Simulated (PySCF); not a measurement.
## Electronic structure of C6H10N2Si in real space

Input

```
{"job": {"kind": "nmr", "xc": "PBE0", "basis": "pcSseg-1"}, "charge": 0, "multiplicity": 1}
C     -2.640938     1.951182    -0.039968
N     -1.878147     1.064109     0.406154
C     -2.027256    -0.293027     0.013041
Si    -0.541394    -0.731012    -1.121363
N      0.955335    -0.540951    -0.247022
C      1.643127    -1.523809     0.418478
C      2.726655    -0.981439     1.035480
C      2.715341     0.404227     0.744225
C      1.625549     0.636247    -0.035247
H     -3.482829     1.758413    -0.717116
H     -2.473793     2.975000     0.259102
H     -1.976721    -0.906740     0.915077
H     -2.981567    -0.494533    -0.497647
H     -0.497887     0.188577    -2.258942
H     -0.621469    -2.136771    -1.519942
H      1.299568    -2.539287     0.391832
H      3.452829    -1.500756     1.629859
H      3.434060     1.128878     1.073837
H      1.259733     1.550944    -0.457301
```

Command:

```sh
OMP_NUM_THREADS=1 python probes_run.py task.json out
```

Geometry: GFN2-xTB.

Level of theory: PBE0/pcSseg-1, SCF density, gas phase, non-relativistic in PySCF 2.14.0.

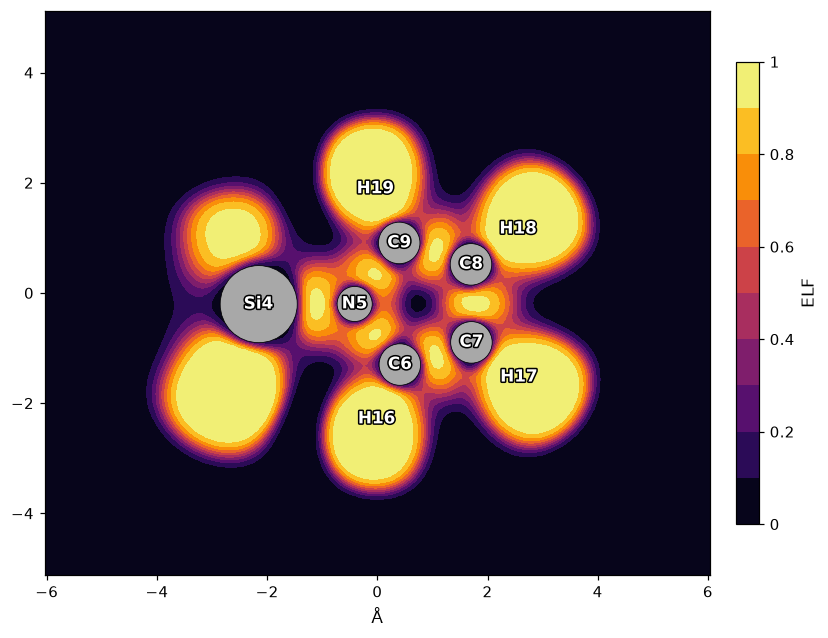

Figure 1. ELF on the plane of atoms C8, C9 and H19. Grey discs cover the atomic cores.

**Describe what can be read from this map.**

The plane passes through Si, N, C and H nuclei.
C–C (1.36 Å): the ELF peaks at about 0.95 between the atoms; localised, covalent bonding.
Si–N (1.74 Å): the ELF peaks at about 0.95 between the atoms: a polar covalent bond.
C–H (1.07 Å): the ELF climbs to about 1 towards the hydrogen, as it does in any bond to H (an ordinary covalent bond to hydrogen).
C–N (1.37 Å): the ELF peaks at about 0.90 between the atoms, as expected for a covalent bond.
C–C (1.42 Å): the ELF peaks at about 0.95 between the atoms (a covalent bond).

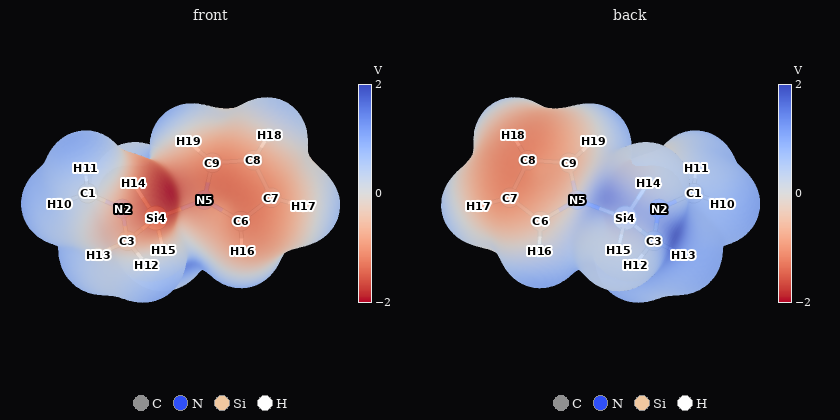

Figure 2. The electrostatic potential painted on the density surface at 0.002 e/bohr³, seen from the front and from behind; red is negative and blue positive.

**Describe the electrostatic potential map.**

The most negative region (about −1.9 V) lies over N2, the most positive (about +1.6 V) over Si4. N2 is a likely acceptor of a hydrogen bond.

Cost: the PBE0/pcSseg-1 NMR shielding run behind this (19 atoms in its input) needed 85 s (wall time) on one thread of Arm Neoverse N1, with a peak memory of 0.94 GiB. The host was shared with other jobs, which can slow a run.
